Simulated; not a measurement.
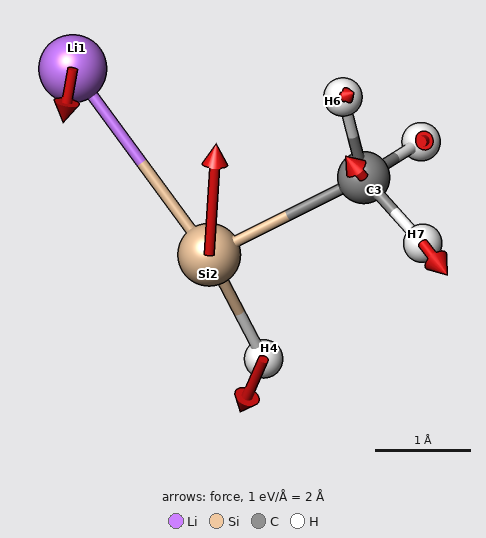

Starting geometry of CH4LiSi (multiplicity 2) with the computed forces as red arrows. A ball-and-stick model, seen at a tilt.

These are results of an electronic-structure code, UKS PBE0-D4/def2-TZVP, not measurements.

Input
```yaml
crystal:
  periodic: [false, false, false]
  atoms:
    - {symbol: Li, position_ang: [-2.716490, -0.261700, -0.062290]}
    - {symbol: Si, position_ang: [-0.447920, -1.096130, 0.169420]}
    - {symbol: C, position_ang: [0.500750, 0.574700, 0.086360]}
    - {symbol: H, position_ang: [0.589550, -1.999690, -0.394930]}
    - {symbol: H, position_ang: [0.762280, 0.835600, -0.940660]}
    - {symbol: H, position_ang: [-0.113040, 1.389040, 0.482920]}
    - {symbol: H, position_ang: [1.424860, 0.558180, 0.659170]}
basis:
  gaussian: {orbitals: def2-TZVP}
magnetization: {spin_polarized: true, initial_magnetization: 1}
hamiltonian: {xc: pbe0, dispersion: d4}
relax: {f_tol: 0.005, max_steps: 200}
```

Command:
```bash
dft run in.yaml --threads 2 --pin off --events-out ev --progress --plain --max-ram 4352MiB
```

What follows when this structure is relaxed?

Answer. It isn't relaxed: the largest force vector, on Si2, is 0.62 eV/Å. The final displacements follow the starting forces only in part (cosine between the two patterns 0.40). After 10 accepted moves (12 points after the start) the energy has fallen by 0.205 eV. Largest force component: 0.56 eV/Å at the start, 0.0047 eV/Å at the end. The line search rejected the trial steps at points 4, 7 of the run, counted from 0. The atom that moves furthest after the best rigid fit is Li1 (0.70 Å). By element the largest moves are Li 0.70 Å, Si 0.44 Å, H 0.41 Å, C 0.16 Å. Among the contacts that change: Li1–Si2 2.428 → 2.365 Å, Si2–H4 1.487 → 1.509 Å, Si2–C3 1.923 → 1.907 Å. Bond angles that change, for instance: Li1–Si2–C3 99.1° → 131.7°, Li1–Si2–H4 145.5° → 124.8°, C3–Si2–H4 99.6° → 103.4°.

The PBE0-D4/def2-TZVP relaxation behind this (7 atoms in its input) took 32 s of wall time on 2 threads of Arm Neoverse V1. The host was shared with other jobs. The program was a development build.
